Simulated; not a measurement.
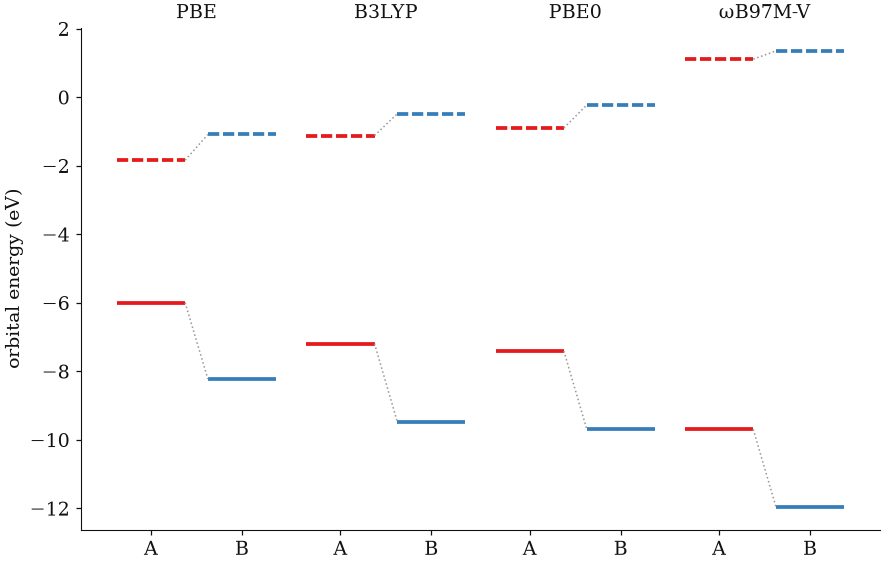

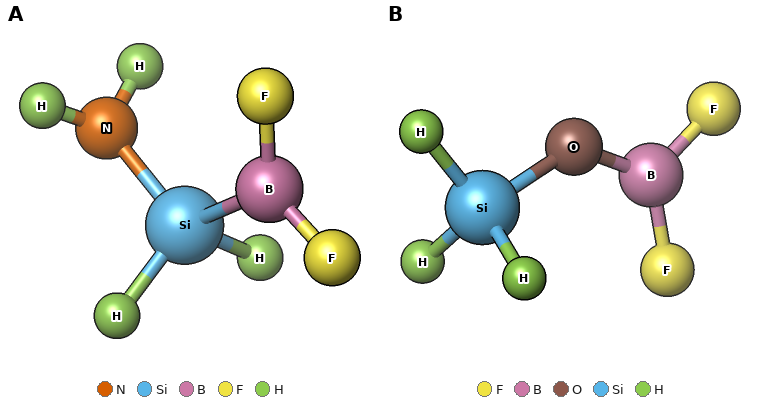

One change: A, BSiNH₄F₂ (SMILES N[SiH2]B(F)F), becomes B, BSiH₃OF₂ (SMILES FB(F)O[SiH3]). SiNH₄ (bound through Si) on B is replaced by SiH₃O (bound through O). HOMO (solid) and LUMO (dashed) computed in def2-TZVPP at PBE0-D4/def2-TZVP geometries, both minima by their frequencies, gas phase. Empty levels above zero depend strongly on the basis.

> What does the change do to HOMO and LUMO?

PBE: the HOMO falls by 2.23 eV, the LUMO rises by 0.75 eV, and the separation goes from 4.16 to 7.14 eV. B3LYP: the HOMO falls by 2.28 eV, the LUMO rises by 0.63 eV, and the separation goes from 6.07 to 8.98 eV. PBE0: the HOMO falls by 2.26 eV, the LUMO rises by 0.66 eV, and the separation goes from 6.51 to 9.44 eV. ωB97M-V: the HOMO falls by 2.26 eV, the LUMO rises by 0.24 eV, and the separation goes from 10.80 to 13.31 eV.

> Do the functionals agree on the effect?

They agree on the direction for both levels; the HOMO shift lies between −2.28 and −2.23 eV and the LUMO shift between 0.24 and 0.75 eV, while the separations themselves differ by up to 6.6 eV between functionals.

Note: one conformer of each flexible molecule.
